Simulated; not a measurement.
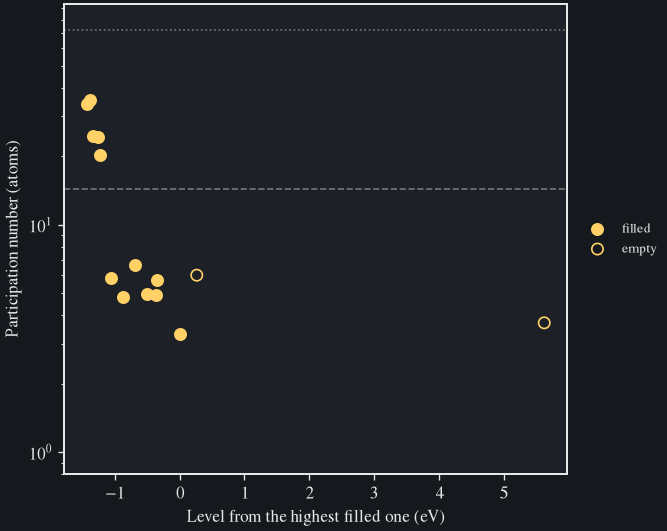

Levels near the gap of a 72-atom cell against the number of atoms over which each spreads (dotted: all atoms; dashed: a fifth of them). Host SiO₂ with Li on a site of Si and Li on a site of Si.

Structure: Si22Li2O48 (defect cell), 72 atoms in the cell; a = 9.90 Å, b = 9.90 Å, c = 10.89 Å, α = 90.00°, β = 90.00°, γ = 120.00°.

Method: DFT, HSE06, PAW, plane waves, one k point, (0.25, 0.25, 0.25), 420 eV cutoff, Fermi-Dirac smearing of 0.01 eV.

**Which of these levels are localised (under the dashed line)?**

9 of the 14 levels shown spread over less than a fifth of the cell; the most localised are −0.87 eV (filled, over about 5 atoms, mostly O), −0.50 eV (filled, over about 5 atoms, mostly O), −0.37 eV (filled, over about 5 atoms, mostly O), −0.35 eV (filled, over about 6 atoms, mostly O), 0.00 eV (filled, over about 3 atoms, mostly O) and 5.62 eV (empty, over about 4 atoms, mostly O).

**How far apart are the highest filled and the lowest empty level?**

The lowest empty level lies 0.26 eV above the highest filled one.

One k point in a finite cell, so levels carry errors of tenths of an eV.

The HSE06 single point behind this (72 atoms in its input) needed 63 s of wall time on one NVIDIA H100 GPU, with 4 threads of AMD EPYC 7R13. Command: `dft run in.yaml --threads 4 --pin off --max-ram 58900MiB --runs-dir r --events-out ev --progress --plain --backend cuda --devices 0, --max-vram 37GiB`. The host was shared, and the program was a development build.
